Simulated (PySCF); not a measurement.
C4H13GeN (SMILES C[CH2][GeH2][N](C)C)

| atom | x (Å) | y (Å) | z (Å) |
| --- | --- | --- | --- |
| C | 2.2861 | 0.6000 | 0.7072 |
| C | 1.9648 | -0.4728 | -0.3239 |
| Ge | 0.2477 | -0.1302 | -1.2539 |
| N | -1.0638 | 0.1046 | 0.0074 |
| C | -1.2596 | -0.8971 | 1.0317 |
| C | -2.3149 | 0.7188 | -0.3772 |
| H | 2.3724 | 1.5725 | 0.2265 |
| H | 3.2248 | 0.3841 | 1.2155 |
| H | 1.4949 | 0.6623 | 1.4514 |
| H | 2.7577 | -0.5171 | -1.0725 |
| H | 1.9360 | -1.4537 | 0.1540 |
| H | -0.0286 | -1.2228 | -2.2883 |
| H | 0.2308 | 1.1787 | -2.0006 |
| H | -1.9269 | -1.7068 | 0.7070 |
| H | -1.7023 | -0.4338 | 1.9187 |
| H | -0.3001 | -1.3302 | 1.3095 |
| H | -3.0365 | -0.0067 | -0.7751 |
| H | -2.1258 | 1.4741 | -1.1385 |
| H | -2.7667 | 1.2031 | 0.4934 |

Geometry: GFN2-xTB.

Level of theory: CAM-B3LYP/def2-SVPD, SCF density, gas phase (PySCF 2.14.0).

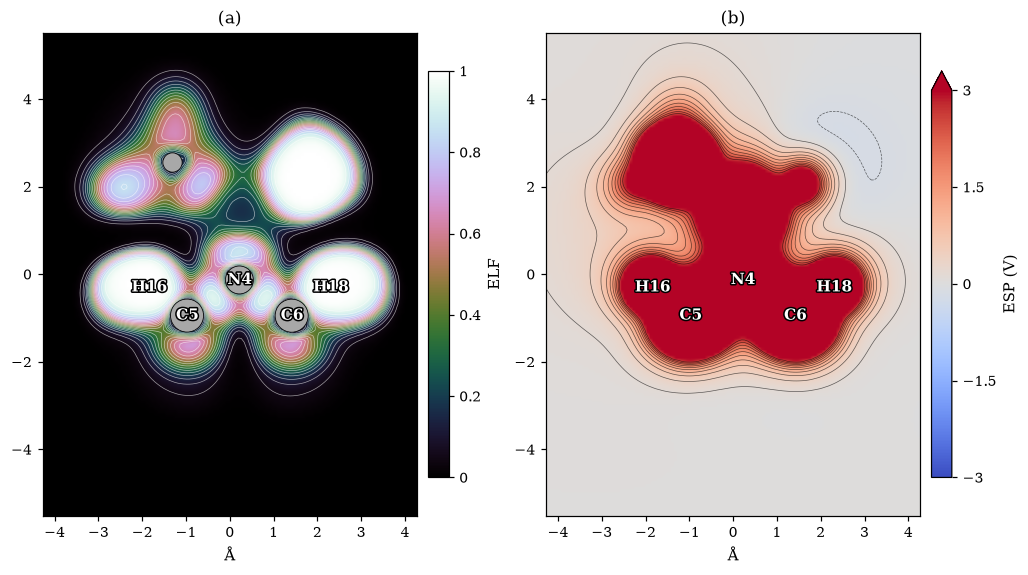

Figure 1. (a) ELF; (b) electrostatic potential on the plane of atoms N4, C5 and H16. Grey discs cover the atomic cores in the ELF map.

Describe what can be read from this map.

The section cuts through N, C and H sites. C–N (1.45 Å): the ELF peaks at about 0.95 between the atoms: localised, covalent bonding. C–H (1.09 Å): the ELF climbs to about 1 towards the hydrogen, as it does in any bond to H; an ordinary covalent bond to hydrogen. The potential has no marked negative region in this plane.

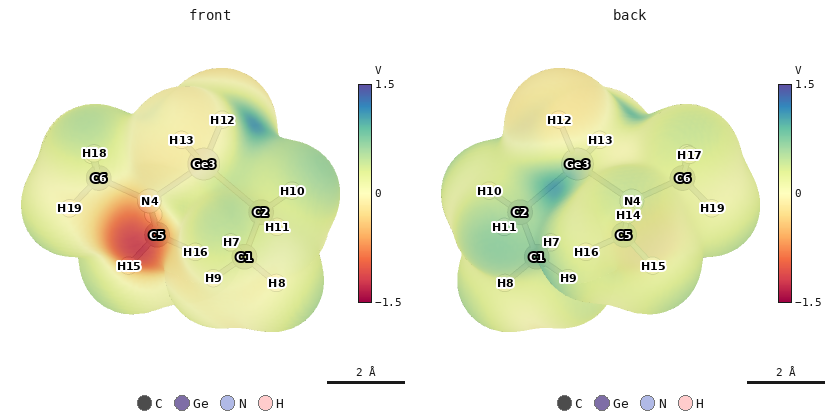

Figure 2. The molecular electrostatic potential painted on the density surface at 0.002 e/bohr³, seen from the front and from behind; red is negative and blue positive.

Where is the surface potential most negative and most positive?

The most negative region (about −1.2 V, or −28 kcal/mol for a unit charge) lies over N4, the most positive (about +1.0 V, or +23 kcal/mol for a unit charge) over Ge3. N4 is a likely acceptor of a hydrogen bond.

What dipole moment does the calculation give?

Its dipole moment is 0.53 D.

Cost: the TDDFT CAM-B3LYP/def2-SVPD run behind this (19 atoms in its input) took 76 s on one thread of Arm Neoverse V2, with a peak memory of 1.1 GiB. The host was shared, so the time is rough.
